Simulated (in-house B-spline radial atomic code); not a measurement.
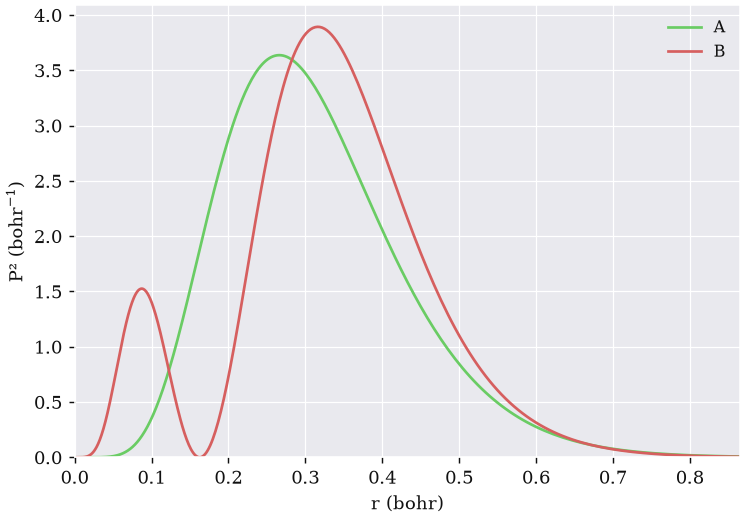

System: U³⁹⁺ (Z = 92, 53 electrons), configuration [Kr] 4d10 4f7 (high spin). Theory: scalar-relativistic (spin-free one-electron X2C) HSE06, spin-polarised, spherical density, exact exchange averaged over the configuration, Fermi nucleus, basis-set limit (computed with an in-house B-spline radial code). Radial functions and radii carry no picture-change correction.

The plot shows the radial probability densities P² of 4d up and 4f up.

Q: Which curve belongs to which orbital?

Answer: A is 4f up; B is 4d up. 4f up: outer maximum at 0.266 bohr, ⟨r⟩ = 0.314 bohr, 0 nodes, eigenvalue −1747 eV; 4d up: outer maximum at 0.316 bohr, ⟨r⟩ = 0.333 bohr, 1 node, eigenvalue −2091 eV.

The run behind this took 1.8 s (wall time) on one thread (processor not recorded).
